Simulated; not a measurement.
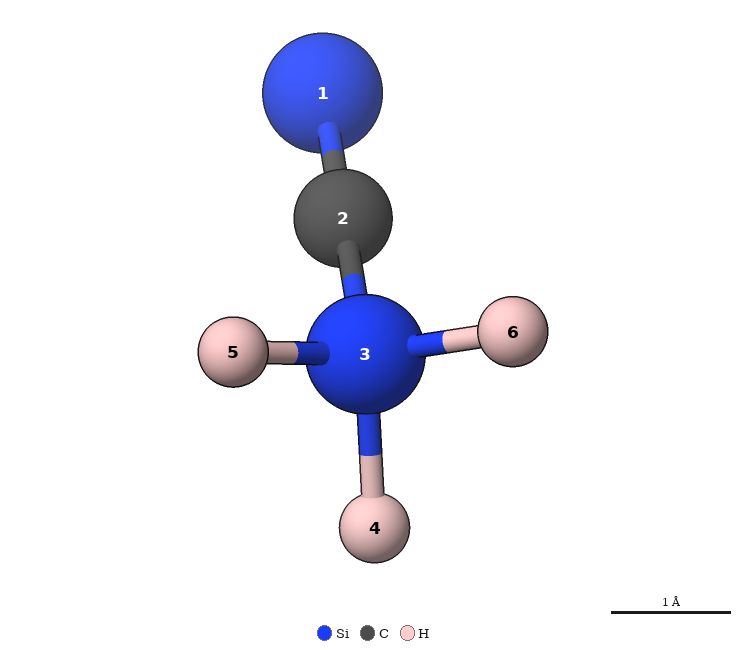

The atoms are numbered. The species has charge −1 and is a spin singlet. Computed geometry: PBE0-D4/def2-TZVPD optimisation. No frequency run is at hand to confirm it as a minimum.

Give these bond angles: Si1–C2–Si3, C2–Si3–H4, H4–Si3–H5.

| angle | degrees |
| --- | --- |
| Si1–C2–Si3 | 179.9 |
| C2–Si3–H4 | 115.4 |
| H4–Si3–H5 | 102.9 |

The PBE0-D4/def2-TZVPD run behind this (6 atoms in its input) took 18 s of wall time on 2 threads of Arm Neoverse V1. The host was shared, so the time is rough. The program was a development build.
